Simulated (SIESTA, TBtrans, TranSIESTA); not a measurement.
# Transport through 1 layer of Au in Al(111), on the host's in-plane sites, first of a series

Aim: the trend of the conductance over a series that starts from 1 layer of Au in Al(111), on the host's in-plane sites. The current runs along the third cell vector; the first and last atoms are layers of the leads.

Method: LDA, numerical atomic orbitals (DZP), PseudoDojo norm-conserving files converted to PSML; Green functions with half-infinite leads, in the first sound run; inputs show where later runs differ, in SIESTA 5.4.2, TranSIESTA 5.4.2 and TBtrans 5.4.2.

### Step 1. The starting structure

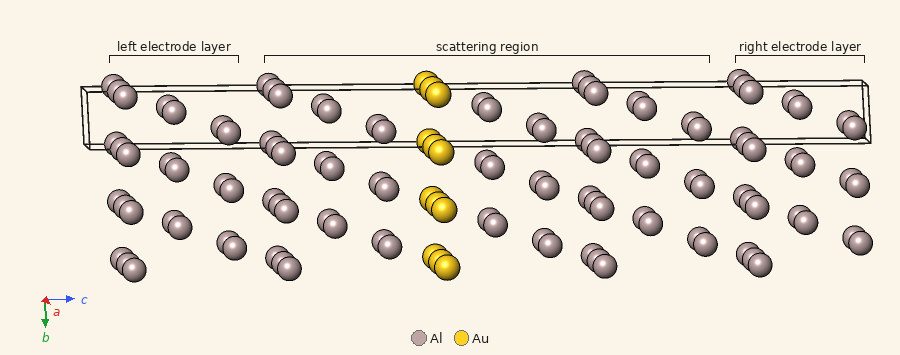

Start, viewed from the side, with the c axis across the page; aluminium light grey, gold yellow. 2×3×1 cells are drawn. Some periodic images of atoms are drawn too.

The cell holds 15 atoms: 14 Al and 1 Au. Its edges and angles: a = 2.857 Å, b = 2.857 Å, c = 35.220 Å, α = 90.0°, β = 90.0°, γ = 60.0°. Regions: left electrode layer, 3 atoms (3 Al); scattering region, 9 atoms (8 Al and 1 Au); right electrode layer, 3 atoms (3 Al). The structure's axis is c.

Coordinates:

```cif
data_structure
_symmetry_space_group_name_H-M 'P 1'
_symmetry_Int_Tables_number 1
_cell_length_a 2.8567
_cell_length_b 2.8567
_cell_length_c 35.2199
_cell_angle_alpha 90.000
_cell_angle_beta 90.000
_cell_angle_gamma 60.000
_cell_volume 248.92
loop_
_atom_site_label
_atom_site_type_symbol
_atom_site_fract_x
_atom_site_fract_y
_atom_site_fract_z
_atom_site_occupancy
Al1 Al 0.00000 0.00000 0.03311 1
Al2 Al 0.33333 0.33333 0.09934 1
Al3 Al 0.66667 0.66667 0.16557 1
Al4 Al 0.00000 0.00000 0.23179 1
Al5 Al 0.33333 0.33333 0.29802 1
Al6 Al 0.66667 0.66667 0.36425 1
Au7 Au 0.00000 0.00000 0.43377 1
Al8 Al 0.33333 0.33333 0.50330 1
Al9 Al 0.66667 0.66667 0.56953 1
Al10 Al 0.00000 0.00000 0.63575 1
Al11 Al 0.33333 0.33333 0.70198 1
Al12 Al 0.66667 0.66667 0.76821 1
Al13 Al 0.00000 0.00000 0.83443 1
Al14 Al 0.33333 0.33333 0.90066 1
Al15 Al 0.66667 0.66667 0.96689 1
```

### Step 2. One principal layer of the lead

The half-infinite leads enter through self-energies, which come from the Hamiltonian of one bulk principal layer. This run also gives the lead's Fermi level, to which the junction is matched.

ELEC.fdf reads:

```
SystemLabel ELEC
NumberOfAtoms 3
NumberOfSpecies 2
%block ChemicalSpeciesLabel
  1 13 Al
  2 79 Au
%endblock ChemicalSpeciesLabel
LatticeConstant 1.0 Ang
%block LatticeVectors
  2.856711 0.000000 0.000000
  1.428356 2.473985 0.000000
  0.000000 0.000000 6.997485
%endblock LatticeVectors
AtomicCoordinatesFormat Ang
%block AtomicCoordinatesAndAtomicSpecies
  0.000000 0.000000 1.166248 1
  1.428356 0.824662 3.498743 1
  2.856711 1.649323 5.831238 1
%endblock AtomicCoordinatesAndAtomicSpecies
XC.Functional LDA
XC.Authors PW92
PAO.BasisSize DZP
PAO.EnergyShift 0.01 Ry
PAO.SplitNorm 0.15
Mesh.Cutoff 300 Ry
ElectronicTemperature 300 K
Spin non-polarized
MaxSCFIterations 200
SCF.MustConverge true
SCF.DM.Tolerance 0.0001
SCF.H.Tolerance 0.001 eV
SCF.Mixer.Method Pulay
SCF.Mixer.Weight 0.05
SCF.Mixer.History 10
WriteMullikenPop 1
%block kgrid.MonkhorstPack
  10 0 0 0.0
  0 10 0 0.0
  0 0 14 0.0
%endblock kgrid.MonkhorstPack
Diag.ParallelOverK true
TS.HS.Save true
TS.DE.Save true
```

Run with:

```
$ OMP_NUM_THREADS=1 mpirun -n 4 siesta ELEC.fdf > s0.lead.out
```

The program printed:

```text
[set-up: chosen lines alone; mixer, timer, moment and ruler lines and repeats of a warning are left out throughout]
                           *  WELCOME TO SIESTA  *
reinit: Reading from file ELEC.fdf
reinit: System Label: ELEC
Semicore shell(s) with  8 electrons included in the valence for Au
%block PAO.Basis                 # Define Basis set
# WARNING: This information might be incomplete!
Al                    2                    # Species label, number of l-shells
 n=3   0   2                         # n, l, Nzeta
   6.130      4.449
   1.000      1.000
 n=3   1   2 P   1                   # n, l, Nzeta, Polarization, NzetaPol
   7.953      5.877
   1.000      1.000
Au                    5                    # Species label, number of l-shells
 n=5   0   1                         # n, l, Nzeta
   2.437
   1.000
 n=6   0   2                         # n, l, Nzeta
   6.057      4.400
   1.000      1.000
 n=5   1   1                         # n, l, Nzeta
   2.867
   1.000
 n=6   1   1                         # n, l, Nzeta
   6.057
   1.000
 n=5   2   2                         # n, l, Nzeta
   4.668      3.132
   1.000      1.000
%endblock PAO.Basis
siesta: System type = bulk
initatomlists: Number of atoms, orbitals, and projectors:      3    39    54
redata: Spin configuration                          = none
redata: Mesh Cutoff                                 =   300.0000 Ry
redata: Max. number of SCF Iter                     =      200
Total number of electrons:     9.000000
siesta: k-grid: Number of k-points = 760
Attempting to read DM from file... Failed...
InitMesh: MESH = 30 x 30 x 80 = 72000
InitMesh: Mesh cutoff (required, used) =   300.000   361.242 Ry
[...]
iscf     Eharris(eV)        E_KS(eV)     FreeEng(eV)     dDmax    Ef(eV) dHmax(eV)
   scf:    1     -183.897341     -192.604008     -192.607755  1.649278 -4.699491  0.100321
   scf:    2     -192.605078     -192.604543     -192.608300  0.002198 -4.701550  0.094993
   scf:    3     -192.613643     -192.609236     -192.613064  0.036440 -4.738724  0.000644
   scf:    4     -192.609236     -192.609236     -192.613064  0.000127 -4.738623  0.000403
   scf:    5     -192.609236     -192.609236     -192.613064  0.000106 -4.738846  0.000088
   scf:    6     -192.609236     -192.609236     -192.613064  0.000007 -4.738858  0.000055
SCF Convergence by DM+H criterion
max |DM_out - DM_in|         :     0.0000066147
max |H_out - H_in|      (eV) :     0.0000546169
SCF cycle converged after 6 iterations
[...]
siesta: E_KS(eV) =             -192.6092
[...]
Max    0.000052    constrained
[...]
siesta: Final energy (eV):
siesta:  Band Struct. =     -83.519320
siesta:       Kinetic =      69.659723
siesta:       Hartree =       0.268815
siesta:         Edftu =       0.000000
siesta:       Eso     =       0.000000
siesta:    Ext. field =       0.000000
siesta:         Exch. =     -76.520311
siesta:         Corr. =     -14.232819
siesta:     Bulk bias =       0.000000
siesta:   Exch.-corr. =     -90.753130
siesta:  Ion-electron =     -64.738887
siesta:       Ion-ion =    -107.045756
siesta:       Ekinion =       0.000000
siesta: D3 dispersion =       0.000000
siesta:         Total =    -192.609236
siesta:         Fermi =      -4.738858
[...]
WARNING: BASIS_ENTHALPY and BASIS_HARRIS_ENTHALPY files are deprecated. They will be removed in future releases.
[...]
Mulliken Atomic Populations:
Atom #   charge [q] valence [e]  Species
     1     0.000008    2.999992  Al
     2    -0.000016    3.000016  Al
     3     0.000008    2.999992  Al
--------------------
 Total    -0.000000
[...]
Job completed
Job completed
```

Elapsed: 11 s, on 4 MPI ranks of Arm Neoverse V2, shared host; peak memory 0.76 GiB.

Numbers from this step:

| Item | Value |
| --- | --- |
| free energy | -192.6131 eV |
| Fermi energy | -4.739 eV |
| orbitals | 39 |
| largest coupling past the next principal layer | 6.47e-8 eV |

SIESTA lists orbital radii in bohr. The longest on the lead's atoms, 7.95 bohr, is 4.21 Å, so two such orbitals overlap up to 8.42 Å; the nearest atoms of layers two apart are 9.47 Å apart. The projectors of the pseudopotentials let the Hamiltonian reach a little farther than the overlap.

The open system couples each principal layer to its neighbours alone. The stored Hamiltonian's elements past the next layer are 6.5e-8 eV at most, small enough to leave out.

(Continued in part 2 of 4.)

[Logs are printed without paths, hosts, clocks, repeated set-up lines and the standing remarks that a program may print on its own settings, such as how far it seeks lower states.]

[Hosts, paths, dates, database ids (printed as entryN), source tags and the programs' standing remarks are cut or masked in the printed files.]

[The hand estimate by Mott's formula is printed only where it lies within 25 % of the full integral.]
